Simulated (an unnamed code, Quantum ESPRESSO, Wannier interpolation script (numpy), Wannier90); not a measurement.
# honeycomb sheet of PBi: intrinsic spin Hall effect

Wanted: a Wannier model of honeycomb sheet of PBi with spin–orbit coupling and its spin Hall conductivity.

Program: the unnamed code. Level of theory: PBE, plane waves, spinors with spin–orbit coupling; Wannier interpolation. Results are calculated unless marked as measured.

**1. Set-up**

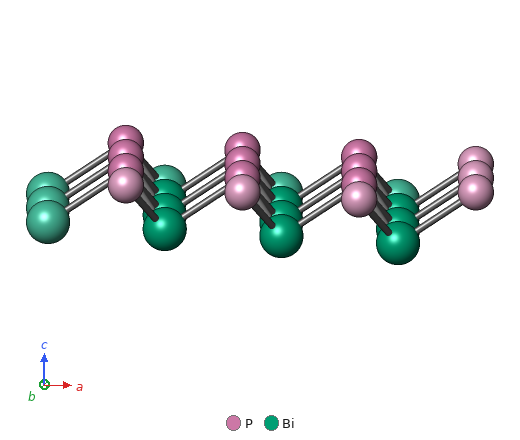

Start, viewed nearly edge on; phosphorus pink, bismuth teal. 3×3×1 cells are drawn. Some periodic images of atoms are drawn too.

The cell holds 2 atoms: 1 P and 1 Bi. Its edges and angles: a = 3.692 Å, b = 3.692 Å, c = 14.400 Å, α = 90.0°, β = 90.0°, γ = 120.0°. own sheet built from covalent radii, 13 A of vacuum; start for a relaxation. Vacuum lies along c.

 

**2. Coarse relaxation**

The built sheet is only a guess, so atoms and in-plane cell are relaxed first, cheaply: no spin–orbit coupling and a coarse mesh. The height of the cell is held.

The input, input.yaml:

```yaml
crystal:
  lattice:
    - [3.691544, 0.0, 0.0]
    - [-1.845772, 3.196971, 0.0]
    - [0.0, 0.0, 14.4]
  atoms:
    - { symbol: P, position: [0.33333333, 0.66666667, 0.54861111] }
    - { symbol: Bi, position: [0.66666667, 0.33333333, 0.45138889] }
kpoints:
  mp_grid: { grid: [5, 5, 1] }
scf:
  occupations: { method: fermi_dirac, width: 0.05 }
  max_iter: 100
  lower_state_search: "off"
hamiltonian:
  xc: pbe
  pseudopotentials: { kind: paw, paw: { folder: soft_1 } }
relax:
  adjacent_minimum: "off"
  f_tol: 0.05
  max_steps: 40
  cell: { fix: [c, alpha, beta] }
```

Launch:

```console
> dft run input.yaml --threads 4 --pin off --max-ram 10240MiB --backend cpu --events-out ev --progress --plain --runs-dir out
```

Numbers of over 12 decimals in the logs are rounded to 6 here.

Output:

```text
Engine: dft, aarch64-unknown-linux-gnu
Pseudopotentials: kind: paw
Pseudopotential: P, paw, valence charge 5, recommended cutoff 420 eV (normal), soft_1/P.paw
Pseudopotential: Bi, paw, valence charge 15, recommended cutoff 420 eV (normal), soft_1/Bi.paw
Functional definition: PBE
  parameter kappa = 0.804
  parameter beta = 0.066725
  exchange = pbe_x(kappa = kappa, mu = beta*pi^2/3)
[...]
P = ⅓ Tr σ = -0.0051 GPa (-0.051 kbar)
--- Relaxed structure (5 steps of the walk, 5 accepted, 1 SCFs on fresh bases) ---
  F+E_penalty+E_count = -13154.41836649 eV   max|allowed force component| = 1.783e-3 eV/Å   (the final SCF, on the basis selected at the relaxed cell)
  cell:  # Å, volume = 188.9210 Å³
    - [3.892185, 0, 0]
    - [-1.946093, 3.370731, 0]
    - [0, 0, 14.4]
  atoms:
    - { symbol: P, position: [0.333333, 0.666667, 0.551053] }
    - { symbol: Bi, position: [0.666667, 0.333333, 0.448947] }
[key lines of the parts left out:]
SCF converged after 7 iterations
Free energy (F): -13154.418366 eV
Fermi energy:    -0.621638 eV
```

The job ended after 5.4 s (4 threads of Arm Neoverse V2, shared host; peak memory 0.41 GiB; 8.4 s of CPU time).

The steps of the relaxation:

| step | energy less that of the first step (eV) | largest force component (eV/Å) | pressure (GPa) | volume (Å³) |
| --- | --- | --- | --- | --- |
| 1 | 0.0000 | 1.7473 | 3.07 | 169.95 |
| 2 | -0.1219 | 1.4201 | -0.86 | 184.05 |
| 3 | -0.2329 | 0.0437 | -0.29 | 193.41 |
| 4 | -0.2383 | 0.0152 | -0.08 | 189.94 |
| 5 | -0.2386 | 0.0017 | -0.01 | 188.92 |
| 6* | -0.2392 | 0.0018 | -0.01 | 188.92 |

Relaxation steps marked * repeat the geometry before them on a plane-wave basis chosen anew for their cell, so energy and pressure can jump there.

The run keeps the 6 symmetry operations that it works with, so distortions that break them were not tested.

| cell as run | before | after | change |
| --- | --- | --- | --- |
| a (Å) | 3.692 | 3.892 | +5.4 % |
| b (Å) | 3.692 | 3.892 | +5.4 % |

The atoms that moved most (Å, along periodic axes as changes of fractional coordinates times the final cell, across vacuum about the mean position):

| atom | dx | dy | dz | length |
| --- | --- | --- | --- | --- |
| P1 | 0.000 | 0.000 | 0.035 | 0.035 |
| Bi2 | 0.000 | 0.000 | -0.035 | 0.035 |

The relaxed structure:

```
P Bi
1.0
     3.89219    0.00000    0.00000
    -1.94609    3.37073    0.00000
     0.00000    0.00000   14.40000
P Bi
1 1
Direct
  0.33333 0.66667 0.55105
  0.66667 0.33333 0.44895
```

**3. Relaxation**

A finer mesh and a tighter force limit carry the relaxation on; a new start also renews the basis for the changed cell.

input.yaml, the sections that differ from step 2:

```yaml
crystal:
  lattice:
    - [3.8921853339, 0.0, 0.0]
    - [-1.9460926669, 3.3707313754, 0.0]
    - [0.0, 0.0, 14.4]
  atoms:
    - { symbol: P, position: [0.3333333333, 0.6666666667, 0.5510533789] }
    - { symbol: Bi, position: [0.6666666667, 0.3333333333, 0.4489466211] }
kpoints:
  mp_grid: { grid: [7, 7, 1] }
relax:
  adjacent_minimum: "off"
  f_tol: 0.01
  max_steps: 60
  cell: { fix: [c, alpha, beta] }
# scf, hamiltonian: as in step 2
```

Output:

```text
[...]
Crystal: 2 atoms, lattice volume = 188.921 Å³
Basis set: ecut = 420 eV, 3733 PW (Γ), exchange–correlation on 54×54×200 points (8 copies of the dense FFT grid, shifted against one another)
Bands: 14, of which v1, the nominal top of the filled ones, is band 10 counted from 1 (9 counted from 0)
Symmetry: 6 space group operations
[...]
k-points: 8 of 49 (time reversal used)
[...]
0.000000       0.007254      -0.000000
       -0.000000      -0.000000      -0.003552
  P = ⅓ Tr σ = 0.0037 GPa (0.037 kbar)
--- Relaxed structure (3 steps of the walk, 3 accepted, 1 SCFs on fresh bases) ---
[...]
cell:  # Å, volume = 188.1043 Å³
    - [3.883764, -2.8804979786489674e-11, 0]
    - [-1.941882, 3.363438, 0]
    - [0, 0, 14.4]
  atoms:
    - { symbol: P, position: [0.333333, 0.666667, 0.551168] }
    - { symbol: Bi, position: [0.666667, 0.333333, 0.448832] }
[key lines of the parts left out:]
SCF converged after 7 iterations
Free energy (F): -13154.452887 eV
Fermi energy:    -0.598493 eV
```

Wall time 2.2 s (4 threads); peak memory 0.42 GiB; 7.6 s of CPU time.

The steps of the relaxation:

| step | energy less that of the first step (eV) | largest force component (eV/Å) | pressure (GPa) | volume (Å³) |
| --- | --- | --- | --- | --- |
| 1 | 0.0000 | 0.0077 | -0.04 | 188.92 |
| 2 | -0.0001 | 0.0440 | -0.03 | 188.09 |
| 3 | -0.0002 | 0.0047 | 0.00 | 188.10 |
| 4* | -0.0002 | 0.0047 | 0.00 | 188.10 |

Relaxation steps marked * repeat the geometry before them on a plane-wave basis chosen anew for their cell, so energy and pressure can jump there.

Forces are held to the 6 operations that the run works with; a distortion that breaks them can't arise in this run.

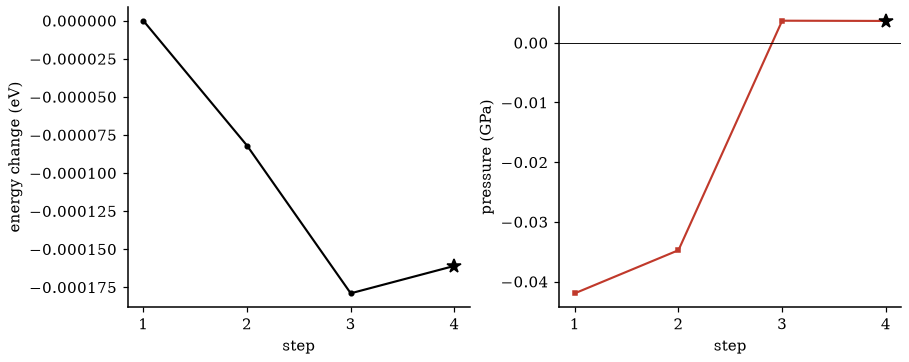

Energy and pressure along the relaxation. Stars mark steps on a basis chosen anew.

| cell as run | before | after | change |
| --- | --- | --- | --- |
| a (Å) | 3.892 | 3.884 | -0.2 % |
| b (Å) | 3.892 | 3.884 | -0.2 % |

Final coordinates:

```cif
data_structure
_symmetry_space_group_name_H-M 'P 1'
_symmetry_Int_Tables_number 1
_cell_length_a 3.8838
_cell_length_b 3.8838
_cell_length_c 14.4000
_cell_angle_alpha 90.000
_cell_angle_beta 90.000
_cell_angle_gamma 120.000
_cell_volume 188.10
loop_
_atom_site_label
_atom_site_type_symbol
_atom_site_fract_x
_atom_site_fract_y
_atom_site_fract_z
_atom_site_occupancy
P1 P 0.33333 0.66667 0.55117 1
Bi2 Bi 0.66667 0.33333 0.44883 1
```

The relaxations use PAW potentials, the runs below norm-conserving ones.

**4. SCF on spinors**

Without spin–orbit coupling the spin Hall conductivity of a non-magnetic crystal vanishes, so the run uses two-component states. It also sets the energy scale for the windows of the Wannier step. A path through the zone is solved too, as a test for the model.

The input, input.yaml:

```yaml
crystal:
  lattice:
    - [3.88376382, 0.0, 0.0]
    - [-1.94188191, 3.3634381305, 0.0]
    - [0.0, 0.0, 14.4]
  atoms:
    - { symbol: P, position: [0.3333333333, 0.6666666667, 0.5511675223] }
    - { symbol: Bi, position: [0.6666666667, 0.3333333333, 0.4488324777] }
kpoints:
  mp_grid: { grid: [6, 6, 1] }
  band_path:
    path:
      - [0.0, 0.0, 0.0]
      - [0.5, 0.0, 0.0]
      - [0.3333333333, 0.3333333333, 0.0]
      - [0.0, 0.0, 0.0]
    npoints: 15
scf:
  occupations: { method: fermi_dirac, width: 0.05 }
  n_extra_bands: 8
  max_iter: 120
  lower_state_search: "off"
hamiltonian:
  xc: pbe
  pseudopotentials: { kind: nc_fr }
magnetization:
  noncollinear: true
  spin_orbit: true
basis:
  ecutwfc: 720.0
output:
  write_bands: true
  eigenvalues: true
checkpoint:
  write: ck
```

Output:

```text
Warning: basis.ecutwfc = 720 eV is below the records' recommended 897.975746 eV, and the density's cutoff is lower with it unless basis.ecutrho_ratio is high enough to keep the records' density cutoff: compare with a run at a higher cutoff
[...]
non-collinear run that drives no moment, with spin-orbit: no starting moment large enough to seed its density (crystal.atoms[].spin), no starting occupations that ask for one, no magnetisation constraint and no magnetic field, so the semilocal B_xc is pinned to zero
Crystal: 2 atoms, lattice volume = 188.104 Å³
Basis set: ecut = 720 eV, 8301 PW (Γ)
Bands: 28, of which v1, the nominal top of the filled ones, is band 20 counted from 1 (19 counted from 0)
Symmetry: 6 space group operations + 6 with time reversal
[...]
k-points: 7 of 36 (time reversal used)
Projection manifold: j_resolved (fully-relativistic pseudo-atomic orbitals)
[...]
SCF iter   1: F=—  HF=-2409.906005 eV  |F-HF|=—  |Δ(HF+E_count)|=         —  Δρ=1.78e-2  dr2=2.03e0  dr2_m=0.00e0 (ungated)  ethr=3.10e-3  |M|=0.00e0 ∫|m|=0.00e0 μB  |m|>n=0.0e0 m-floor=0.0e0 τ_xc=0.0e0  β_m=0.30  ⟨swp⟩=13.0  Hψ=1475  notcnv=0  defer=4
[...]
SCF iter   8: F=-2409.568141 eV  HF=-2409.568141 eV  |F-HF|=2.24e-8  |Δ(HF+E_count)|=   3.00e-7  Δρ=7.11e-6  dr2=4.87e-8  dr2_m=0.00e0 (ungated)  ethr=5.00e-10  |M|=0.00e0 ∫|m|=0.00e0 μB  |m|>n=0.0e0 m-floor=0.0e0 τ_xc=0.0e0  ⟨swp⟩=15.9  Hψ=915  notcnv=0
SCF 1 converged in 8 iterations: F = -2409.568141 eV  dr2 = 4.87e-8
NSCF: frozen V_eff on 46 k-points
SCF converged after 8 iterations
Magnetization: |M| = 0.0000 μB,  M = (+0.0000, +0.0000, +0.0000) μB
Absolute magnetization: 0.0000 μB (∫|m|)
  site 0: m = (+0.0000, +0.0000, +0.0000) μB, |m| = 0.0000 μB  (R = 1.11 Å)
  site 1: m = (+0.0000, +0.0000, +0.0000) μB, |m| = 0.0000 μB  (R = 1.11 Å)
Free energy (F): -2409.568141 eV
[...]
Internal energy: -2409.568140 eV  (E = F + TS)
E sigma→0 (E₀):  -2409.568141 eV
Entropy (-TS):   -0.000001 eV (-0.000 meV/atom)
Fermi energy:    -0.550760 eV
[...]
--- Band table (eV; the first three rows and the last of 7) ---
  k-point 0: bands = [... 16 lower, -1.3216, -1.3216, -1.1130, -1.1130, 0.0881, 0.0881, 1.7073, 1.7073, ... 4 higher]
  k-point 1: bands = [... 16 lower, -2.1640, -1.8480, -1.4501, -1.4062, 0.5630, 0.7567, 1.6149, 2.3285, ... 4 higher]
  k-point 2: bands = [... 16 lower, -2.8476, -2.5438, -1.9450, -1.7366, 0.0768, 0.4359, 1.8756, 2.4839, ... 4 higher]
  k-point 6: bands = [... 16 lower, -3.6124, -2.8635, -2.8343, -2.6881, 0.4501, 0.9185, 2.0474, 2.7376, ... 4 higher]
```

It took 16 s on 4 threads; peak memory 1.2 GiB; 64 s of CPU time.

Read from the output:

| Quantity | Value |
| --- | --- |
| Fermi energy | -0.5508 eV |
| gap, the smaller of mesh and path | 1.178 eV |

The run, held to time reversal, converged; its Fermi energy lies at -0.55 eV on this program's zero.

The cutoff lies under the one recommended for these potentials, to save time; total energies need not be converged at it.

**5. Topological invariants**

The run restarts from the converged density, follows the filled states over planes of the zone, and reads parities where the symmetry of the state allows it.

input.yaml, the sections that differ from step 4:

```yaml
kpoints:
  mp_grid: { grid: [6, 6, 1] }
checkpoint:
  read: ck
output:
  topological_invariants: true
# crystal, scf, hamiltonian, magnetization, basis: as in step 4
```

Output:

```text
[...]
Crystal: 2 atoms, lattice volume = 188.104 Å³
Basis set: ecut = 720 eV, 8301 PW (Γ)
Bands: 28, of which v1, the nominal top of the filled ones, is band 20 counted from 1 (19 counted from 0)
Symmetry: 6 space group operations + 6 with time reversal
[...]
k-points: 7 of 36 (time reversal used)
[...]
--- Topological invariants of the lowest 20 bands, as many as the electrons (of this functional, at the state reached) ---
  two sampled axes: the sheet's index is ν = 0
  bands 20 and 21 are separated throughout the plane, as estimated from the states at the SCF's k-points
  smallest direct gap kept (no minimum is searched for): 1.2011 eV, known to 6.3e-4 eV, at k = (0.0000, 0.0000, 0.0000) in reciprocal vectors
  plane       ν
  k3 = 0      0
[key lines of the parts left out:]
Converged-ψ floor refinement (derivative, response, wavefunction or occupation consumer): ⟨swp⟩=7.1  Hψ=1660  notcnv=0
SCF converged after 3 iterations
Magnetization: |M| = 0.0000 μB,  M = (+0.0000, +0.0000, +0.0000) μB
Free energy (F): -2409.568141 eV
Fermi energy:    -0.550891 eV
```

Elapsed: 12 s, on 4 threads; peak memory 1.1 GiB.

Planes of the zone:

| normal | place | result |
| --- | --- | --- |
| b3 | centre | ν = 0 |

The Z₂ index is 0: no edge states are protected by time reversal.

(Part 1 of 2 ends here.)

[Logs and program files are shortened in this print: banners, set-up blocks, solver, clock and traceback lines can be left out without a mark of their own.]

[Logs are printed without paths, hosts, clocks, repeated set-up lines and the standing remarks that a program may print on its own settings, such as how far it seeks lower states.]

[Hosts, paths, dates, database ids (printed as entryN), source tags and the programs' standing remarks are cut or masked in the printed files.]

[Where a cell is said to come from a database of computed structures, the database is the Materials Project.]

[Lattice constants of own cells that a recipe calls measured were typed without a cited source.]

[This study's Quantum ESPRESSO runs used version 7.5.]
